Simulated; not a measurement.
**Molecular dynamics of AlHBrClF₂ (part 1 of 3)**

The run: molecular dynamics of AlHBrClF₂. Method and program: RKS r2SCAN-D4/def2-SVP.

It belongs to a series of runs on one base structure; here: dynamics from the highest image of the converged band. Figures and captions count atoms from 1; the log counts them from 0 in places.

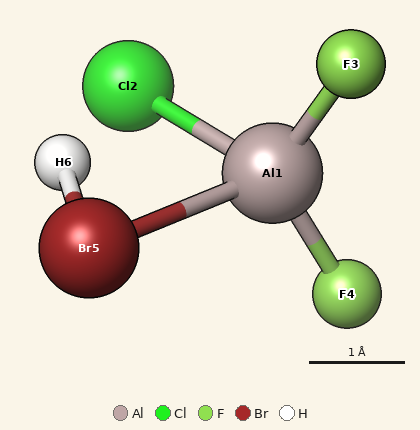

*The starting structure (ball-and-stick view, seen at a tilt; atoms are numbered from 1 in the order of the input). Sticks mark near contacts.*

### Input
```yaml
crystal:
  periodic: [false, false, false]
  atoms:
    - { symbol: Al, position_ang: [0.013351, -0.303628, 0.08174] }
    - { symbol: Cl, position_ang: [0.010989, 0.187533, 2.272565] }
    - { symbol: F, position_ang: [1.435663, 0.126115, -0.643824] }
    - { symbol: F, position_ang: [-1.444365, 0.027991, -0.6248] }
    - { symbol: Br, position_ang: [0.097483, -2.630973, 0.815496] }
    - { symbol: H, position_ang: [0.064478, -1.434938, 1.985622] }
basis:
  gaussian: { orbitals: def2-SVP }
hamiltonian:
  xc: r2scan
  dispersion: d4
md:
  timestep: 0.5
  n_steps: 200
  ensemble: nve
  temperature: 300.0
  initial_velocities: maxwell_boltzmann
  seed: 7286
```

Machine: 4 threads of Arm Neoverse V1, 24 GiB of memory available, shared host.

Launched with:
```bash
dft run input.yaml --threads 4 --pin off --max-ram 5120MiB --backend cpu --events-out ev --progress --plain --runs-dir out
```

### Output
```
Engine: dft, aarch64-unknown-linux-gnu
Functional definition: r2SCAN
  parameter k0 = 0.174
  parameter k1 = 0.065
  parameter a1 = 4.9479
  exchange = r2scan_x(k0 = k0, k1 = k1, a1 = a1)
  correlation = r2scan_c
1087 factors; their error is unknown
mean field evaluation 1: about -94595.6690 eV, gradient 5.0e1 eV
mean field evaluation 2: about -94583.4651 eV, gradient 1.0e2 eV
mean field evaluation 4: about -94599.5557 eV, gradient 1.7e0 eV
mean field evaluation 8: about -94599.5628 eV, gradient 2.4e-2 eV
mean field evaluation 16: about -94599.4652 eV, gradient 1.1e-5 eV
mean field -94599.46521601 eV, -3476.4662248679 hartree, gradient 1.2e-5 eV, S^2 0.000000; 0 other end points of the search recorded, 0 dependent functions left out
the calculation of the forces begins
reference -94599.46522687 eV, -3476.4662252671 hartree; 42, 42 occupied and 59, 59 virtual orbitals, 1087 factors
md step     0: t =     0.00 fs  T =   300.0 K  F+E_penalty+E_count = -94599.50322674 eV  E_kin = 0.155112 eV  conserved = -94599.34811474 eV  (28 SCF iters)
these checks for a lower state are left out or cut short: starts, cluster_reference, orbital_swaps, neighbouring_geometries, increment
1087 factors; their error is unknown
mean field -94599.46467190 eV, -3476.4662048723 hartree, gradient 8.6e-6 eV, S^2 0.000000; 0 other end points of the search recorded, 0 dependent functions left out
the calculation of the forces begins
reference -94599.46468277 eV, -3476.4662052716 hartree; 42, 42 occupied and 59, 59 virtual orbitals, 1087 factors
md step     1: t =     0.50 fs  T =   298.9 K  F+E_penalty+E_count = -94599.50268233 eV  E_kin = 0.154566 eV  conserved = -94599.34811619 eV  (29 SCF iters)
[... from here on the SCF iterations and repeated set-up lines of each step are left out, up to the last step ...]
md step     2: t =     1.00 fs  T =   295.8 K  F+E_penalty+E_count = -94599.50104417 eV  E_kin = 0.152929 eV  conserved = -94599.34811519 eV  (30 SCF iters)
md step     3: t =     1.50 fs  T =   290.5 K  F+E_penalty+E_count = -94599.49833444 eV  E_kin = 0.150222 eV  conserved = -94599.34811219 eV  (29 SCF iters)
md step     4: t =     2.00 fs  T =   283.3 K  F+E_penalty+E_count = -94599.49461001 eV  E_kin = 0.146503 eV  conserved = -94599.34810694 eV  (30 SCF iters)
md step     5: t =     2.50 fs  T =   274.4 K  F+E_penalty+E_count = -94599.48996283 eV  E_kin = 0.141863 eV  conserved = -94599.34809973 eV  (31 SCF iters)
md step     6: t =     3.00 fs  T =   263.9 K  F+E_penalty+E_count = -94599.48451670 eV  E_kin = 0.136426 eV  conserved = -94599.34809063 eV  (30 SCF iters)
md step     7: t =     3.50 fs  T =   252.1 K  F+E_penalty+E_count = -94599.47842402 eV  E_kin = 0.130344 eV  conserved = -94599.34808002 eV  (30 SCF iters)
md step     8: t =     4.00 fs  T =   239.4 K  F+E_penalty+E_count = -94599.47186030 eV  E_kin = 0.123792 eV  conserved = -94599.34806829 eV  (30 SCF iters)
md step     9: t =     4.50 fs  T =   226.2 K  F+E_penalty+E_count = -94599.46501798 eV  E_kin = 0.116962 eV  conserved = -94599.34805589 eV  (30 SCF iters)
md step    10: t =     5.00 fs  T =   212.9 K  F+E_penalty+E_count = -94599.45809937 eV  E_kin = 0.110056 eV  conserved = -94599.34804325 eV  (30 SCF iters)
md step    11: t =     5.50 fs  T =   199.7 K  F+E_penalty+E_count = -94599.45130919 eV  E_kin = 0.103278 eV  conserved = -94599.34803093 eV  (29 SCF iters)
md step    12: t =     6.00 fs  T =   187.3 K  F+E_penalty+E_count = -94599.44484689 eV  E_kin = 0.096827 eV  conserved = -94599.34801956 eV  (31 SCF iters)
md step    13: t =     6.50 fs  T =   175.8 K  F+E_penalty+E_count = -94599.43889841 eV  E_kin = 0.090889 eV  conserved = -94599.34800922 eV  (29 SCF iters)
md step    14: t =     7.00 fs  T =   165.6 K  F+E_penalty+E_count = -94599.43363011 eV  E_kin = 0.085630 eV  conserved = -94599.34800050 eV  (30 SCF iters)
md step    15: t =     7.50 fs  T =   157.0 K  F+E_penalty+E_count = -94599.42918162 eV  E_kin = 0.081188 eV  conserved = -94599.34799367 eV  (30 SCF iters)
md step    16: t =     8.00 fs  T =   150.2 K  F+E_penalty+E_count = -94599.42566069 eV  E_kin = 0.077672 eV  conserved = -94599.34798893 eV  (31 SCF iters)
md step    17: t =     8.50 fs  T =   145.4 K  F+E_penalty+E_count = -94599.42313944 eV  E_kin = 0.075153 eV  conserved = -94599.34798683 eV  (30 SCF iters)
md step    18: t =     9.00 fs  T =   142.5 K  F+E_penalty+E_count = -94599.42165058 eV  E_kin = 0.073663 eV  conserved = -94599.34798725 eV  (27 SCF iters)
md step    19: t =     9.50 fs  T =   141.6 K  F+E_penalty+E_count = -94599.42118680 eV  E_kin = 0.073197 eV  conserved = -94599.34799018 eV  (30 SCF iters)
md step    20: t =    10.00 fs  T =   142.6 K  F+E_penalty+E_count = -94599.42170080 eV  E_kin = 0.073705 eV  conserved = -94599.34799553 eV  (30 SCF iters)
md step    21: t =    10.50 fs  T =   145.3 K  F+E_penalty+E_count = -94599.42310689 eV  E_kin = 0.075104 eV  conserved = -94599.34800309 eV  (30 SCF iters)
md step    22: t =    11.00 fs  T =   149.5 K  F+E_penalty+E_count = -94599.42528442 eV  E_kin = 0.077272 eV  conserved = -94599.34801269 eV  (30 SCF iters)
md step    23: t =    11.50 fs  T =   154.8 K  F+E_penalty+E_count = -94599.42808206 eV  E_kin = 0.080058 eV  conserved = -94599.34802390 eV  (30 SCF iters)
md step    24: t =    12.00 fs  T =   161.1 K  F+E_penalty+E_count = -94599.43132389 eV  E_kin = 0.083288 eV  conserved = -94599.34803622 eV  (29 SCF iters)
md step    25: t =    12.50 fs  T =   167.8 K  F+E_penalty+E_count = -94599.43481672 eV  E_kin = 0.086768 eV  conserved = -94599.34804921 eV  (30 SCF iters)
md step    26: t =    13.00 fs  T =   174.6 K  F+E_penalty+E_count = -94599.43835805 eV  E_kin = 0.090296 eV  conserved = -94599.34806230 eV  (30 SCF iters)
md step    27: t =    13.50 fs  T =   181.2 K  F+E_penalty+E_count = -94599.44174530 eV  E_kin = 0.093670 eV  conserved = -94599.34807493 eV  (31 SCF iters)
md step    28: t =    14.00 fs  T =   187.0 K  F+E_penalty+E_count = -94599.44478528 eV  E_kin = 0.096699 eV  conserved = -94599.34808618 eV  (30 SCF iters)
md step    29: t =    14.50 fs  T =   191.9 K  F+E_penalty+E_count = -94599.44730546 eV  E_kin = 0.099210 eV  conserved = -94599.34809580 eV  (30 SCF iters)
md step    30: t =    15.00 fs  T =   195.5 K  F+E_penalty+E_count = -94599.44916319 eV  E_kin = 0.101060 eV  conserved = -94599.34810294 eV  (31 SCF iters)
md step    31: t =    15.50 fs  T =   197.6 K  F+E_penalty+E_count = -94599.45025647 eV  E_kin = 0.102150 eV  conserved = -94599.34810695 eV  (29 SCF iters)
md step    32: t =    16.00 fs  T =   198.1 K  F+E_penalty+E_count = -94599.45053317 eV  E_kin = 0.102426 eV  conserved = -94599.34810745 eV  (29 SCF iters)
md step    33: t =    16.50 fs  T =   197.1 K  F+E_penalty+E_count = -94599.44999809 eV  E_kin = 0.101894 eV  conserved = -94599.34810404 eV  (30 SCF iters)
md step    34: t =    17.00 fs  T =   194.6 K  F+E_penalty+E_count = -94599.44871734 eV  E_kin = 0.100621 eV  conserved = -94599.34809639 eV  (30 SCF iters)
md step    35: t =    17.50 fs  T =   191.0 K  F+E_penalty+E_count = -94599.44682002 eV  E_kin = 0.098735 eV  conserved = -94599.34808527 eV  (30 SCF iters)
md step    36: t =    18.00 fs  T =   186.5 K  F+E_penalty+E_count = -94599.44449205 eV  E_kin = 0.096421 eV  conserved = -94599.34807103 eV  (29 SCF iters)
md step    37: t =    18.50 fs  T =   181.6 K  F+E_penalty+E_count = -94599.44196672 eV  E_kin = 0.093912 eV  conserved = -94599.34805471 eV  (30 SCF iters)
md step    38: t =    19.00 fs  T =   176.9 K  F+E_penalty+E_count = -94599.43950778 eV  E_kin = 0.091470 eV  conserved = -94599.34803772 eV  (29 SCF iters)
md step    39: t =    19.50 fs  T =   172.8 K  F+E_penalty+E_count = -94599.43738704 eV  E_kin = 0.089366 eV  conserved = -94599.34802151 eV  (31 SCF iters)
md step    40: t =    20.00 fs  T =   169.9 K  F+E_penalty+E_count = -94599.43585929 eV  E_kin = 0.087851 eV  conserved = -94599.34800811 eV  (30 SCF iters)
md step    41: t =    20.50 fs  T =   168.5 K  F+E_penalty+E_count = -94599.43513474 eV  E_kin = 0.087136 eV  conserved = -94599.34799907 eV  (31 SCF iters)
md step    42: t =    21.00 fs  T =   169.0 K  F+E_penalty+E_count = -94599.43535537 eV  E_kin = 0.087360 eV  conserved = -94599.34799544 eV  (29 SCF iters)
md step    43: t =    21.50 fs  T =   171.3 K  F+E_penalty+E_count = -94599.43657747 eV  E_kin = 0.088580 eV  conserved = -94599.34799778 eV  (31 SCF iters)
md step    44: t =    22.00 fs  T =   175.5 K  F+E_penalty+E_count = -94599.43876334 eV  E_kin = 0.090757 eV  conserved = -94599.34800596 eV  (30 SCF iters)
md step    45: t =    22.50 fs  T =   181.3 K  F+E_penalty+E_count = -94599.44178363 eV  E_kin = 0.093764 eV  conserved = -94599.34801916 eV  (30 SCF iters)
md step    46: t =    23.00 fs  T =   188.4 K  F+E_penalty+E_count = -94599.44543014 eV  E_kin = 0.097394 eV  conserved = -94599.34803601 eV  (30 SCF iters)
md step    47: t =    23.50 fs  T =   196.1 K  F+E_penalty+E_count = -94599.44943712 eV  E_kin = 0.101382 eV  conserved = -94599.34805507 eV  (31 SCF iters)
md step    48: t =    24.00 fs  T =   203.9 K  F+E_penalty+E_count = -94599.45350662 eV  E_kin = 0.105432 eV  conserved = -94599.34807415 eV  (29 SCF iters)
md step    49: t =    24.50 fs  T =   211.3 K  F+E_penalty+E_count = -94599.45733723 eV  E_kin = 0.109245 eV  conserved = -94599.34809181 eV  (29 SCF iters)
md step    50: t =    25.00 fs  T =   217.7 K  F+E_penalty+E_count = -94599.46064890 eV  E_kin = 0.112542 eV  conserved = -94599.34810677 eV  (30 SCF iters)
md step    51: t =    25.50 fs  T =   222.6 K  F+E_penalty+E_count = -94599.46320402 eV  E_kin = 0.115086 eV  conserved = -94599.34811807 eV  (30 SCF iters)
md step    52: t =    26.00 fs  T =   225.7 K  F+E_penalty+E_count = -94599.46482271 eV  E_kin = 0.116697 eV  conserved = -94599.34812529 eV  (30 SCF iters)
md step    53: t =    26.50 fs  T =   226.8 K  F+E_penalty+E_count = -94599.46539123 eV  E_kin = 0.117263 eV  conserved = -94599.34812800 eV  (30 SCF iters)
md step    54: t =    27.00 fs  T =   225.8 K  F+E_penalty+E_count = -94599.46486587 eV  E_kin = 0.116739 eV  conserved = -94599.34812647 eV  (30 SCF iters)
md step    55: t =    27.50 fs  T =   222.7 K  F+E_penalty+E_count = -94599.46327085 eV  E_kin = 0.115150 eV  conserved = -94599.34812106 eV  (30 SCF iters)
md step    56: t =    28.00 fs  T =   217.7 K  F+E_penalty+E_count = -94599.46069326 eV  E_kin = 0.112581 eV  conserved = -94599.34811225 eV  (28 SCF iters)
md step    57: t =    28.50 fs  T =   211.2 K  F+E_penalty+E_count = -94599.45727556 eV  E_kin = 0.109175 eV  conserved = -94599.34810052 eV  (31 SCF iters)
md step    58: t =    29.00 fs  T =   203.3 K  F+E_penalty+E_count = -94599.45320670 eV  E_kin = 0.105120 eV  conserved = -94599.34808656 eV  (32 SCF iters)
md step    59: t =    29.50 fs  T =   194.6 K  F+E_penalty+E_count = -94599.44871219 eV  E_kin = 0.100641 eV  conserved = -94599.34807123 eV  (30 SCF iters)
md step    60: t =    30.00 fs  T =   185.6 K  F+E_penalty+E_count = -94599.44404286 eV  E_kin = 0.095988 eV  conserved = -94599.34805471 eV  (31 SCF iters)
md step    61: t =    30.50 fs  T =   176.8 K  F+E_penalty+E_count = -94599.43946560 eV  E_kin = 0.091428 eV  conserved = -94599.34803783 eV  (30 SCF iters)
md step    62: t =    31.00 fs  T =   168.7 K  F+E_penalty+E_count = -94599.43525186 eV  E_kin = 0.087231 eV  conserved = -94599.34802135 eV  (31 SCF iters)
md step    63: t =    31.50 fs  T =   161.8 K  F+E_penalty+E_count = -94599.43166689 eV  E_kin = 0.083661 eV  conserved = -94599.34800588 eV  (30 SCF iters)
md step    64: t =    32.00 fs  T =   156.6 K  F+E_penalty+E_count = -94599.42895901 eV  E_kin = 0.080967 eV  conserved = -94599.34799210 eV  (31 SCF iters)
md step    65: t =    32.50 fs  T =   153.5 K  F+E_penalty+E_count = -94599.42734856 eV  E_kin = 0.079368 eV  conserved = -94599.34798074 eV  (31 SCF iters)
md step    66: t =    33.00 fs  T =   152.9 K  F+E_penalty+E_count = -94599.42701661 eV  E_kin = 0.079044 eV  conserved = -94599.34797253 eV  (31 SCF iters)
md step    67: t =    33.50 fs  T =   155.0 K  F+E_penalty+E_count = -94599.42809321 eV  E_kin = 0.080125 eV  conserved = -94599.34796833 eV  (30 SCF iters)
md step    68: t =    34.00 fs  T =   159.9 K  F+E_penalty+E_count = -94599.43064489 eV  E_kin = 0.082676 eV  conserved = -94599.34796895 eV  (30 SCF iters)
md step    69: t =    34.50 fs  T =   167.7 K  F+E_penalty+E_count = -94599.43466145 eV  E_kin = 0.086686 eV  conserved = -94599.34797515 eV  (30 SCF iters)
md step    70: t =    35.00 fs  T =   178.0 K  F+E_penalty+E_count = -94599.44004285 eV  E_kin = 0.092055 eV  conserved = -94599.34798824 eV  (30 SCF iters)
md step    71: t =    35.50 fs  T =   190.7 K  F+E_penalty+E_count = -94599.44658460 eV  E_kin = 0.098575 eV  conserved = -94599.34800931 eV  (29 SCF iters)
md step    72: t =    36.00 fs  T =   204.9 K  F+E_penalty+E_count = -94599.45396499 eV  E_kin = 0.105926 eV  conserved = -94599.34803907 eV  (30 SCF iters)
md step    73: t =    36.50 fs  T =   219.8 K  F+E_penalty+E_count = -94599.46173667 eV  E_kin = 0.113659 eV  conserved = -94599.34807786 eV  (29 SCF iters)
md step    74: t =    37.00 fs  T =   234.4 K  F+E_penalty+E_count = -94599.46932528 eV  E_kin = 0.121201 eV  conserved = -94599.34812460 eV  (30 SCF iters)
md step    75: t =    37.50 fs  T =   247.3 K  F+E_penalty+E_count = -94599.47604573 eV  E_kin = 0.127868 eV  conserved = -94599.34817792 eV  (28 SCF iters)
md step    76: t =    38.00 fs  T =   257.0 K  F+E_penalty+E_count = -94599.48113798 eV  E_kin = 0.132905 eV  conserved = -94599.34823289 eV  (29 SCF iters)
md step    77: t =    38.50 fs  T =   262.2 K  F+E_penalty+E_count = -94599.48384117 eV  E_kin = 0.135558 eV  conserved = -94599.34828281 eV  (30 SCF iters)
md step    78: t =    39.00 fs  T =   261.5 K  F+E_penalty+E_count = -94599.48350458 eV  E_kin = 0.135187 eV  conserved = -94599.34831759 eV  (29 SCF iters)
md step    79: t =    39.50 fs  T =   254.2 K  F+E_penalty+E_count = -94599.47973913 eV  E_kin = 0.131413 eV  conserved = -94599.34832567 eV  (30 SCF iters)
md step    80: t =    40.00 fs  T =   240.4 K  F+E_penalty+E_count = -94599.47258702 eV  E_kin = 0.124290 eV  conserved = -94599.34829673 eV  (29 SCF iters)
md step    81: t =    40.50 fs  T =   221.3 K  F+E_penalty+E_count = -94599.46266622 eV  E_kin = 0.114440 eV  conserved = -94599.34822617 eV  (31 SCF iters)
md step    82: t =    41.00 fs  T =   199.4 K  F+E_penalty+E_count = -94599.45122248 eV  E_kin = 0.103102 eV  conserved = -94599.34811999 eV  (30 SCF iters)
md step    83: t =    41.50 fs  T =   178.0 K  F+E_penalty+E_count = -94599.44001927 eV  E_kin = 0.092022 eV  conserved = -94599.34799735 eV  (29 SCF iters)
md step    84: t =    42.00 fs  T =   160.8 K  F+E_penalty+E_count = -94599.43103226 eV  E_kin = 0.083144 eV  conserved = -94599.34788803 eV  (31 SCF iters)
md step    85: t =    42.50 fs  T =   151.2 K  F+E_penalty+E_count = -94599.42599151 eV  E_kin = 0.078168 eV  conserved = -94599.34782368 eV  (30 SCF iters)
md step    86: t =    43.00 fs  T =   151.0 K  F+E_penalty+E_count = -94599.42590399 eV  E_kin = 0.078078 eV  conserved = -94599.34782560 eV  (29 SCF iters)
md step    87: t =    43.50 fs  T =   160.2 K  F+E_penalty+E_count = -94599.43073651 eV  E_kin = 0.082841 eV  conserved = -94599.34789534 eV  (29 SCF iters)
md step    88: t =    44.00 fs  T =   176.7 K  F+E_penalty+E_count = -94599.43939617 eV  E_kin = 0.091382 eV  conserved = -94599.34801378 eV  (30 SCF iters)
md step    89: t =    44.50 fs  T =   197.0 K  F+E_penalty+E_count = -94599.45002213 eV  E_kin = 0.101873 eV  conserved = -94599.34814864 eV  (31 SCF iters)
md step    90: t =    45.00 fs  T =   217.0 K  F+E_penalty+E_count = -94599.46047337 eV  E_kin = 0.112206 eV  conserved = -94599.34826714 eV  (30 SCF iters)
```

Time and hardware: the r2SCAN-D4/def2-SVP dynamics run behind this (6 atoms in its input) took 7.8 min (wall time) on 4 threads of Arm Neoverse V1. The machine was shared, and the program was a development build.
